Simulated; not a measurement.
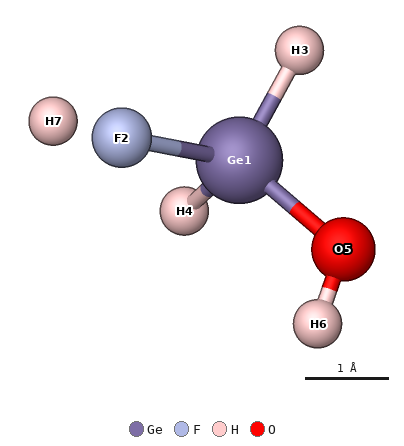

The input geometry (ball-and-stick view, seen at a tilt; atoms are numbered from 1 in the order of the input). Sticks mark near contacts. Bond lengths as drawn: F–Ge 2.01 Å, Ge–H 1.54 to 1.55 Å, Ge–O 1.78 Å and H–O 0.97 Å.

**Run report: GeH$_{4}$OF, molecular dynamics (part 1 of 4)**

- system: GeH$_{4}$OF, multiplicity 2
- method: UKS B3LYP-D4/def2-SVP

It belongs to a series of runs on one base structure; here: dynamics from the highest image of the converged band. Figures and captions count atoms from 1; the log counts them from 0 in places.

**Input file**
```yaml
crystal:
  periodic: [false, false, false]
  atoms:
    - { symbol: Ge, position_ang: [0.023586, -0.040759, 0.037438] }
    - { symbol: F, position_ang: [0.078971, 0.069435, 2.039549] }
    - { symbol: H, position_ang: [1.460392, -0.050553, -0.523148] }
    - { symbol: H, position_ang: [-0.846584, 1.137931, -0.483035] }
    - { symbol: O, position_ang: [-0.66382, -1.612473, -0.454649] }
    - { symbol: H, position_ang: [-1.596346, -1.709652, -0.218273] }
    - { symbol: H, position_ang: [0.1534, 0.116571, 3.243317] }
magnetization:
  spin_polarized: true
  initial_magnetization: 1
basis:
  gaussian: { orbitals: def2-SVP }
hamiltonian:
  xc: b3lyp
  dispersion: d4
md:
  timestep: 0.5
  n_steps: 200
  ensemble: nve
  temperature: 300.0
  initial_velocities: maxwell_boltzmann
  seed: 9498
```

Launched with:
```bash
dft run input.yaml --threads 2 --pin off --max-ram 3072MiB --backend cpu --events-out ev --progress --plain --runs-dir out
```

**What the program printed**
```
Engine: dft, aarch64-unknown-linux-gnu
Functional definition: B3LYP
  parameter a0 = 0.2
  parameter ax = 0.72
  parameter ac = 0.81
  exchange = (1 - a0 - ax)*slater_x + ax*b88_x + a0*exact_x
  correlation = (1 - ac)*vwn_rpa_c + ac*lyp_c
842 factors; integrals over basis functions are off by at most 3.5e-4 eV
mean field evaluation 1: about -61329.5897 eV, gradient 4.1e1 eV
mean field evaluation 2: about -61302.1209 eV, gradient 8.9e1 eV
mean field evaluation 4: about -61335.2084 eV, gradient 7.5e0 eV
mean field evaluation 8: about -61335.3912 eV, gradient 1.6e-1 eV
mean field evaluation 16: about -61335.3914 eV, gradient 7.6e-5 eV
mean field -61335.39144953 eV, -2254.0340611485 hartree, gradient 7.6e-5 eV, S^2 0.756029; 0 other end points of the search recorded, 0 dependent functions left out
the calculation of the forces begins
reference -61335.39170043 eV, -2254.0340703692 hartree; 27, 26 occupied and 53, 54 virtual orbitals, 842 factors
md step     0: t =     0.00 fs  T =   300.0 K  F+E_penalty+E_count = -61335.53129790 eV  E_kin = 0.193890 eV  conserved = -61335.33740790 eV  (28 SCF iters)
these checks for a lower state are left out or cut short: starts, cluster_reference, orbital_swaps, neighbouring_geometries, increment
842 factors; integrals over basis functions are off by at most 3.5e-4 eV
mean field -61335.39006045 eV, -2254.0340101008 hartree, gradient 5.8e-5 eV, S^2 0.755964; 0 other end points of the search recorded, 0 dependent functions left out
the calculation of the forces begins
reference -61335.39031163 eV, -2254.0340193317 hartree; 27, 26 occupied and 53, 54 virtual orbitals, 842 factors
md step     1: t =     0.50 fs  T =   297.7 K  F+E_penalty+E_count = -61335.52976906 eV  E_kin = 0.192372 eV  conserved = -61335.33739734 eV  (29 SCF iters, 3 dispersion substeps)
[... from here on the SCF iterations and repeated set-up lines of each step are left out, up to the last step ...]
md step     2: t =     1.00 fs  T =   291.0 K  F+E_penalty+E_count = -61335.52544621 eV  E_kin = 0.188099 eV  conserved = -61335.33734725 eV  (29 SCF iters, 3 dispersion substeps)
md step     3: t =     1.50 fs  T =   281.4 K  F+E_penalty+E_count = -61335.51915406 eV  E_kin = 0.181875 eV  conserved = -61335.33727906 eV  (30 SCF iters, 3 dispersion substeps)
md step     4: t =     2.00 fs  T =   270.4 K  F+E_penalty+E_count = -61335.51199706 eV  E_kin = 0.174780 eV  conserved = -61335.33721746 eV  (30 SCF iters, 3 dispersion substeps)
md step     5: t =     2.50 fs  T =   259.6 K  F+E_penalty+E_count = -61335.50496647 eV  E_kin = 0.167785 eV  conserved = -61335.33718156 eV  (29 SCF iters, 3 dispersion substeps)
md step     6: t =     3.00 fs  T =   249.8 K  F+E_penalty+E_count = -61335.49863753 eV  E_kin = 0.161459 eV  conserved = -61335.33717858 eV  (29 SCF iters, 3 dispersion substeps)
md step     7: t =     3.50 fs  T =   241.1 K  F+E_penalty+E_count = -61335.49305545 eV  E_kin = 0.155853 eV  conserved = -61335.33720215 eV  (30 SCF iters, 3 dispersion substeps)
md step     8: t =     4.00 fs  T =   233.0 K  F+E_penalty+E_count = -61335.48783925 eV  E_kin = 0.150605 eV  conserved = -61335.33723445 eV  (29 SCF iters, 3 dispersion substeps)
md step     9: t =     4.50 fs  T =   224.7 K  F+E_penalty+E_count = -61335.48246589 eV  E_kin = 0.145213 eV  conserved = -61335.33725243 eV  (29 SCF iters, 3 dispersion substeps)
md step    10: t =     5.00 fs  T =   215.7 K  F+E_penalty+E_count = -61335.47662948 eV  E_kin = 0.139390 eV  conserved = -61335.33723951 eV  (29 SCF iters, 3 dispersion substeps)
md step    11: t =     5.50 fs  T =   206.3 K  F+E_penalty+E_count = -61335.47050654 eV  E_kin = 0.133312 eV  conserved = -61335.33719427 eV  (30 SCF iters, 3 dispersion substeps)
md step    12: t =     6.00 fs  T =   197.5 K  F+E_penalty+E_count = -61335.46477277 eV  E_kin = 0.127637 eV  conserved = -61335.33713562 eV  (29 SCF iters, 3 dispersion substeps)
md step    13: t =     6.50 fs  T =   190.7 K  F+E_penalty+E_count = -61335.46031214 eV  E_kin = 0.123218 eV  conserved = -61335.33709411 eV  (29 SCF iters, 3 dispersion substeps)
md step    14: t =     7.00 fs  T =   186.7 K  F+E_penalty+E_count = -61335.45775581 eV  E_kin = 0.120663 eV  conserved = -61335.33709294 eV  (30 SCF iters, 3 dispersion substeps)
md step    15: t =     7.50 fs  T =   185.7 K  F+E_penalty+E_count = -61335.45713494 eV  E_kin = 0.120004 eV  conserved = -61335.33713138 eV  (30 SCF iters, 3 dispersion substeps)
md step    16: t =     8.00 fs  T =   186.8 K  F+E_penalty+E_count = -61335.45789140 eV  E_kin = 0.120706 eV  conserved = -61335.33718524 eV  (29 SCF iters, 3 dispersion substeps)
md step    17: t =     8.50 fs  T =   188.8 K  F+E_penalty+E_count = -61335.45924905 eV  E_kin = 0.122028 eV  conserved = -61335.33722136 eV  (29 SCF iters, 3 dispersion substeps)
md step    18: t =     9.00 fs  T =   191.1 K  F+E_penalty+E_count = -61335.46071167 eV  E_kin = 0.123492 eV  conserved = -61335.33721926 eV  (29 SCF iters, 3 dispersion substeps)
md step    19: t =     9.50 fs  T =   193.7 K  F+E_penalty+E_count = -61335.46238127 eV  E_kin = 0.125200 eV  conserved = -61335.33718109 eV  (30 SCF iters, 3 dispersion substeps)
md step    20: t =    10.00 fs  T =   197.8 K  F+E_penalty+E_count = -61335.46493637 eV  E_kin = 0.127808 eV  conserved = -61335.33712816 eV  (31 SCF iters, 3 dispersion substeps)
md step    21: t =    10.50 fs  T =   204.6 K  F+E_penalty+E_count = -61335.46931148 eV  E_kin = 0.132222 eV  conserved = -61335.33708988 eV  (30 SCF iters, 3 dispersion substeps)
md step    22: t =    11.00 fs  T =   215.3 K  F+E_penalty+E_count = -61335.47624697 eV  E_kin = 0.139157 eV  conserved = -61335.33709039 eV  (30 SCF iters, 3 dispersion substeps)
md step    23: t =    11.50 fs  T =   230.2 K  F+E_penalty+E_count = -61335.48591441 eV  E_kin = 0.148775 eV  conserved = -61335.33713922 eV  (30 SCF iters, 3 dispersion substeps)
md step    24: t =    12.00 fs  T =   248.4 K  F+E_penalty+E_count = -61335.49778186 eV  E_kin = 0.160560 eV  conserved = -61335.33722201 eV  (29 SCF iters, 3 dispersion substeps)
md step    25: t =    12.50 fs  T =   268.5 K  F+E_penalty+E_count = -61335.51083090 eV  E_kin = 0.173529 eV  conserved = -61335.33730207 eV  (29 SCF iters, 3 dispersion substeps)
md step    26: t =    13.00 fs  T =   289.0 K  F+E_penalty+E_count = -61335.52411149 eV  E_kin = 0.186781 eV  conserved = -61335.33733085 eV  (29 SCF iters, 3 dispersion substeps)
md step    27: t =    13.50 fs  T =   309.7 K  F+E_penalty+E_count = -61335.53745290 eV  E_kin = 0.200179 eV  conserved = -61335.33727370 eV  (28 SCF iters, 3 dispersion substeps)
md step    28: t =    14.00 fs  T =   332.4 K  F+E_penalty+E_count = -61335.55193938 eV  E_kin = 0.214798 eV  conserved = -61335.33714150 eV  (30 SCF iters, 3 dispersion substeps)
md step    29: t =    14.50 fs  T =   360.0 K  F+E_penalty+E_count = -61335.56969987 eV  E_kin = 0.232697 eV  conserved = -61335.33700291 eV  (29 SCF iters, 3 dispersion substeps)
md step    30: t =    15.00 fs  T =   396.0 K  F+E_penalty+E_count = -61335.59286020 eV  E_kin = 0.255906 eV  conserved = -61335.33695407 eV  (29 SCF iters, 3 dispersion substeps)
md step    31: t =    15.50 fs  T =   441.1 K  F+E_penalty+E_count = -61335.62212661 eV  E_kin = 0.285072 eV  conserved = -61335.33705446 eV  (29 SCF iters, 3 dispersion substeps)
md step    32: t =    16.00 fs  T =   493.0 K  F+E_penalty+E_count = -61335.65593152 eV  E_kin = 0.318652 eV  conserved = -61335.33727956 eV  (29 SCF iters, 3 dispersion substeps)
md step    33: t =    16.50 fs  T =   546.6 K  F+E_penalty+E_count = -61335.69081823 eV  E_kin = 0.353284 eV  conserved = -61335.33753403 eV  (29 SCF iters, 3 dispersion substeps)
md step    34: t =    17.00 fs  T =   596.0 K  F+E_penalty+E_count = -61335.72287757 eV  E_kin = 0.385166 eV  conserved = -61335.33771169 eV  (29 SCF iters, 3 dispersion substeps)
md step    35: t =    17.50 fs  T =   636.9 K  F+E_penalty+E_count = -61335.74935641 eV  E_kin = 0.411603 eV  conserved = -61335.33775357 eV  (29 SCF iters, 3 dispersion substeps)
md step    36: t =    18.00 fs  T =   668.3 K  F+E_penalty+E_count = -61335.76958912 eV  E_kin = 0.431926 eV  conserved = -61335.33766325 eV  (30 SCF iters, 3 dispersion substeps)
md step    37: t =    18.50 fs  T =   692.4 K  F+E_penalty+E_count = -61335.78498091 eV  E_kin = 0.447493 eV  conserved = -61335.33748785 eV  (29 SCF iters, 3 dispersion substeps)
md step    38: t =    19.00 fs  T =   713.3 K  F+E_penalty+E_count = -61335.79829680 eV  E_kin = 0.461007 eV  conserved = -61335.33728964 eV  (29 SCF iters, 3 dispersion substeps)
md step    39: t =    19.50 fs  T =   735.8 K  F+E_penalty+E_count = -61335.81268730 eV  E_kin = 0.475562 eV  conserved = -61335.33712580 eV  (29 SCF iters, 3 dispersion substeps)
md step    40: t =    20.00 fs  T =   764.0 K  F+E_penalty+E_count = -61335.83077959 eV  E_kin = 0.493743 eV  conserved = -61335.33703620 eV  (29 SCF iters, 3 dispersion substeps)
md step    41: t =    20.50 fs  T =   799.9 K  F+E_penalty+E_count = -61335.85400477 eV  E_kin = 0.516957 eV  conserved = -61335.33704771 eV  (29 SCF iters, 3 dispersion substeps)
md step    42: t =    21.00 fs  T =   843.3 K  F+E_penalty+E_count = -61335.88218502 eV  E_kin = 0.545016 eV  conserved = -61335.33716944 eV  (30 SCF iters, 3 dispersion substeps)
md step    43: t =    21.50 fs  T =   891.3 K  F+E_penalty+E_count = -61335.91341906 eV  E_kin = 0.576030 eV  conserved = -61335.33738945 eV  (30 SCF iters, 3 dispersion substeps)
md step    44: t =    22.00 fs  T =   938.7 K  F+E_penalty+E_count = -61335.94433597 eV  E_kin = 0.606674 eV  conserved = -61335.33766186 eV  (30 SCF iters, 3 dispersion substeps)
md step    45: t =    22.50 fs  T =   979.4 K  F+E_penalty+E_count = -61335.97087438 eV  E_kin = 0.632976 eV  conserved = -61335.33789848 eV  (29 SCF iters, 3 dispersion substeps)
md step    46: t =    23.00 fs  T =  1008.4 K  F+E_penalty+E_count = -61335.98968837 eV  E_kin = 0.651709 eV  conserved = -61335.33797914 eV  (29 SCF iters, 3 dispersion substeps)
md step    47: t =    23.50 fs  T =  1024.5 K  F+E_penalty+E_count = -61335.99995560 eV  E_kin = 0.662146 eV  conserved = -61335.33780997 eV  (29 SCF iters, 3 dispersion substeps)
md step    48: t =    24.00 fs  T =  1032.4 K  F+E_penalty+E_count = -61336.00467218 eV  E_kin = 0.667251 eV  conserved = -61335.33742077 eV  (29 SCF iters, 3 dispersion substeps)
md step    49: t =    24.50 fs  T =  1041.3 K  F+E_penalty+E_count = -61336.00999770 eV  E_kin = 0.672972 eV  conserved = -61335.33702532 eV  (29 SCF iters, 3 dispersion substeps)
md step    50: t =    25.00 fs  T =  1060.0 K  F+E_penalty+E_count = -61336.02195870 eV  E_kin = 0.685049 eV  conserved = -61335.33690940 eV  (29 SCF iters, 3 dispersion substeps)
md step    51: t =    25.50 fs  T =  1091.0 K  F+E_penalty+E_count = -61336.04227464 eV  E_kin = 0.705095 eV  conserved = -61335.33717996 eV  (29 SCF iters, 3 dispersion substeps)
md step    52: t =    26.00 fs  T =  1128.3 K  F+E_penalty+E_count = -61336.06685960 eV  E_kin = 0.729214 eV  conserved = -61335.33764576 eV  (29 SCF iters, 3 dispersion substeps)
md step    53: t =    26.50 fs  T =  1161.5 K  F+E_penalty+E_count = -61336.08863751 eV  E_kin = 0.750650 eV  conserved = -61335.33798766 eV  (29 SCF iters, 3 dispersion substeps)
md step    54: t =    27.00 fs  T =  1182.5 K  F+E_penalty+E_count = -61336.10227490 eV  E_kin = 0.764257 eV  conserved = -61335.33801814 eV  (29 SCF iters, 3 dispersion substeps)
md step    55: t =    27.50 fs  T =  1190.4 K  F+E_penalty+E_count = -61336.10711101 eV  E_kin = 0.769347 eV  conserved = -61335.33776439 eV  (29 SCF iters, 3 dispersion substeps)
md step    56: t =    28.00 fs  T =  1190.7 K  F+E_penalty+E_count = -61336.10690647 eV  E_kin = 0.769526 eV  conserved = -61335.33738015 eV  (29 SCF iters, 3 dispersion substeps)
md step    57: t =    28.50 fs  T =  1192.2 K  F+E_penalty+E_count = -61336.10757162 eV  E_kin = 0.770543 eV  conserved = -61335.33702871 eV  (29 SCF iters, 3 dispersion substeps)
md step    58: t =    29.00 fs  T =  1203.4 K  F+E_penalty+E_count = -61336.11461049 eV  E_kin = 0.777787 eV  conserved = -61335.33682312 eV  (29 SCF iters, 3 dispersion substeps)
md step    59: t =    29.50 fs  T =  1229.2 K  F+E_penalty+E_count = -61336.13127476 eV  E_kin = 0.794458 eV  conserved = -61335.33681690 eV  (29 SCF iters, 3 dispersion substeps)
md step    60: t =    30.00 fs  T =  1269.8 K  F+E_penalty+E_count = -61336.15766197 eV  E_kin = 0.820651 eV  conserved = -61335.33701138 eV  (29 SCF iters, 3 dispersion substeps)
md step    61: t =    30.50 fs  T =  1320.3 K  F+E_penalty+E_count = -61336.19069683 eV  E_kin = 0.853340 eV  conserved = -61335.33735723 eV  (29 SCF iters, 3 dispersion substeps)
md step    62: t =    31.00 fs  T =  1372.8 K  F+E_penalty+E_count = -61336.22497647 eV  E_kin = 0.887230 eV  conserved = -61335.33774671 eV  (29 SCF iters, 3 dispersion substeps)
md step    63: t =    31.50 fs  T =  1418.1 K  F+E_penalty+E_count = -61336.25454943 eV  E_kin = 0.916534 eV  conserved = -61335.33801556 eV  (29 SCF iters, 3 dispersion substeps)
md step    64: t =    32.00 fs  T =  1450.6 K  F+E_penalty+E_count = -61336.27550374 eV  E_kin = 0.937512 eV  conserved = -61335.33799205 eV  (29 SCF iters, 3 dispersion substeps)
md step    65: t =    32.50 fs  T =  1471.3 K  F+E_penalty+E_count = -61336.28850676 eV  E_kin = 0.950886 eV  conserved = -61335.33762083 eV  (29 SCF iters, 3 dispersion substeps)
md step    66: t =    33.00 fs  T =  1489.0 K  F+E_penalty+E_count = -61336.29941704 eV  E_kin = 0.962322 eV  conserved = -61335.33709479 eV  (29 SCF iters, 3 dispersion substeps)
md step    67: t =    33.50 fs  T =  1515.4 K  F+E_penalty+E_count = -61336.31619619 eV  E_kin = 0.979393 eV  conserved = -61335.33680347 eV  (29 SCF iters, 3 dispersion substeps)
md step    68: t =    34.00 fs  T =  1556.8 K  F+E_penalty+E_count = -61336.34313972 eV  E_kin = 1.006128 eV  conserved = -61335.33701198 eV  (29 SCF iters, 3 dispersion substeps)
md step    69: t =    34.50 fs  T =  1608.4 K  F+E_penalty+E_count = -61336.37708541 eV  E_kin = 1.039505 eV  conserved = -61335.33757995 eV  (29 SCF iters, 3 dispersion substeps)
md step    70: t =    35.00 fs  T =  1657.7 K  F+E_penalty+E_count = -61336.40947141 eV  E_kin = 1.071379 eV  conserved = -61335.33809290 eV  (28 SCF iters, 3 dispersion substeps)
md step    71: t =    35.50 fs  T =  1693.0 K  F+E_penalty+E_count = -61336.43241063 eV  E_kin = 1.094169 eV  conserved = -61335.33824124 eV  (28 SCF iters, 3 dispersion substeps)
md step    72: t =    36.00 fs  T =  1710.4 K  F+E_penalty+E_count = -61336.44341967 eV  E_kin = 1.105410 eV  conserved = -61335.33801004 eV  (28 SCF iters, 3 dispersion substeps)
md step    73: t =    36.50 fs  T =  1714.8 K  F+E_penalty+E_count = -61336.44587918 eV  E_kin = 1.108297 eV  conserved = -61335.33758205 eV  (28 SCF iters, 3 dispersion substeps)
md step    74: t =    37.00 fs  T =  1716.2 K  F+E_penalty+E_count = -61336.44635809 eV  E_kin = 1.109184 eV  conserved = -61335.33717366 eV  (28 SCF iters, 3 dispersion substeps)
md step    75: t =    37.50 fs  T =  1724.1 K  F+E_penalty+E_count = -61336.45125315 eV  E_kin = 1.114316 eV  conserved = -61335.33693689 eV  (29 SCF iters, 3 dispersion substeps)
md step    76: t =    38.00 fs  T =  1744.4 K  F+E_penalty+E_count = -61336.46431397 eV  E_kin = 1.127374 eV  conserved = -61335.33694047 eV  (28 SCF iters, 3 dispersion substeps)
md step    77: t =    38.50 fs  T =  1776.7 K  F+E_penalty+E_count = -61336.48547447 eV  E_kin = 1.148294 eV  conserved = -61335.33717998 eV  (28 SCF iters, 3 dispersion substeps)
md step    78: t =    39.00 fs  T =  1815.5 K  F+E_penalty+E_count = -61336.51091865 eV  E_kin = 1.173337 eV  conserved = -61335.33758190 eV  (28 SCF iters, 3 dispersion substeps)
md step    79: t =    39.50 fs  T =  1851.0 K  F+E_penalty+E_count = -61336.53431629 eV  E_kin = 1.196316 eV  conserved = -61335.33800003 eV  (28 SCF iters, 3 dispersion substeps)
md step    80: t =    40.00 fs  T =  1873.7 K  F+E_penalty+E_count = -61336.54921610 eV  E_kin = 1.210987 eV  conserved = -61335.33822887 eV  (28 SCF iters, 3 dispersion substeps)
md step    81: t =    40.50 fs  T =  1878.6 K  F+E_penalty+E_count = -61336.55225318 eV  E_kin = 1.214166 eV  conserved = -61335.33808686 eV  (29 SCF iters, 3 dispersion substeps)
md step    82: t =    41.00 fs  T =  1869.5 K  F+E_penalty+E_count = -61336.54582232 eV  E_kin = 1.208252 eV  conserved = -61335.33757019 eV  (28 SCF iters, 3 dispersion substeps)
md step    83: t =    41.50 fs  T =  1858.1 K  F+E_penalty+E_count = -61336.53786697 eV  E_kin = 1.200889 eV  conserved = -61335.33697770 eV  (28 SCF iters, 3 dispersion substeps)
md step    84: t =    42.00 fs  T =  1857.5 K  F+E_penalty+E_count = -61336.53725742 eV  E_kin = 1.200498 eV  conserved = -61335.33675909 eV  (28 SCF iters, 3 dispersion substeps)
md step    85: t =    42.50 fs  T =  1872.4 K  F+E_penalty+E_count = -61336.54720651 eV  E_kin = 1.210100 eV  conserved = -61335.33710615 eV  (28 SCF iters, 3 dispersion substeps)
md step    86: t =    43.00 fs  T =  1895.1 K  F+E_penalty+E_count = -61336.56254036 eV  E_kin = 1.224800 eV  conserved = -61335.33774001 eV  (28 SCF iters, 3 dispersion substeps)
md step    87: t =    43.50 fs  T =  1911.7 K  F+E_penalty+E_count = -61336.57373542 eV  E_kin = 1.235545 eV  conserved = -61335.33819040 eV  (27 SCF iters, 3 dispersion substeps)
md step    88: t =    44.00 fs  T =  1911.9 K  F+E_penalty+E_count = -61336.57385079 eV  E_kin = 1.235648 eV  conserved = -61335.33820301 eV  (28 SCF iters, 3 dispersion substeps)
md step    89: t =    44.50 fs  T =  1894.9 K  F+E_penalty+E_count = -61336.56250371 eV  E_kin = 1.224658 eV  conserved = -61335.33784541 eV  (28 SCF iters, 3 dispersion substeps)
md step    90: t =    45.00 fs  T =  1868.7 K  F+E_penalty+E_count = -61336.54508788 eV  E_kin = 1.207740 eV  conserved = -61335.33734818 eV  (28 SCF iters, 3 dispersion substeps)
md step    91: t =    45.50 fs  T =  1845.0 K  F+E_penalty+E_count = -61336.52933177 eV  E_kin = 1.192398 eV  conserved = -61335.33693395 eV  (28 SCF iters, 3 dispersion substeps)
md step    92: t =    46.00 fs  T =  1833.6 K  F+E_penalty+E_count = -61336.52177900 eV  E_kin = 1.185036 eV  conserved = -61335.33674260 eV  (28 SCF iters, 3 dispersion substeps)
md step    93: t =    46.50 fs  T =  1839.2 K  F+E_penalty+E_count = -61336.52547922 eV  E_kin = 1.188655 eV  conserved = -61335.33682456 eV  (28 SCF iters, 3 dispersion substeps)
md step    94: t =    47.00 fs  T =  1859.8 K  F+E_penalty+E_count = -61336.53912239 eV  E_kin = 1.201972 eV  conserved = -61335.33715043 eV  (28 SCF iters, 3 dispersion substeps)
md step    95: t =    47.50 fs  T =  1887.5 K  F+E_penalty+E_count = -61336.55752975 eV  E_kin = 1.219920 eV  conserved = -61335.33761006 eV  (28 SCF iters, 3 dispersion substeps)
md step    96: t =    48.00 fs  T =  1911.6 K  F+E_penalty+E_count = -61336.57348437 eV  E_kin = 1.235472 eV  conserved = -61335.33801254 eV  (28 SCF iters, 3 dispersion substeps)
md step    97: t =    48.50 fs  T =  1922.8 K  F+E_penalty+E_count = -61336.58080444 eV  E_kin = 1.242678 eV  conserved = -61335.33812618 eV  (28 SCF iters, 3 dispersion substeps)
md step    98: t =    49.00 fs  T =  1918.7 K  F+E_penalty+E_count = -61336.57789376 eV  E_kin = 1.240081 eV  conserved = -61335.33781324 eV  (28 SCF iters, 3 dispersion substeps)
md step    99: t =    49.50 fs  T =  1907.0 K  F+E_penalty+E_count = -61336.56969632 eV  E_kin = 1.232504 eV  conserved = -61335.33719187 eV  (28 SCF iters, 3 dispersion substeps)
md step   100: t =    50.00 fs  T =  1901.4 K  F+E_penalty+E_count = -61336.56556168 eV  E_kin = 1.228866 eV  conserved = -61335.33669539 eV  (28 SCF iters, 3 dispersion substeps)
md step   101: t =    50.50 fs  T =  1912.6 K  F+E_penalty+E_count = -61336.57282853 eV  E_kin = 1.236094 eV  conserved = -61335.33673485 eV  (28 SCF iters, 3 dispersion substeps)
```

Time and hardware: the B3LYP-D4/def2-SVP dynamics run behind this (7 atoms in its input) took 6.9 min of wall time on 2 threads of Arm Neoverse V1, with a peak memory of 0.23 GiB. The host was shared, and the program was a development build.
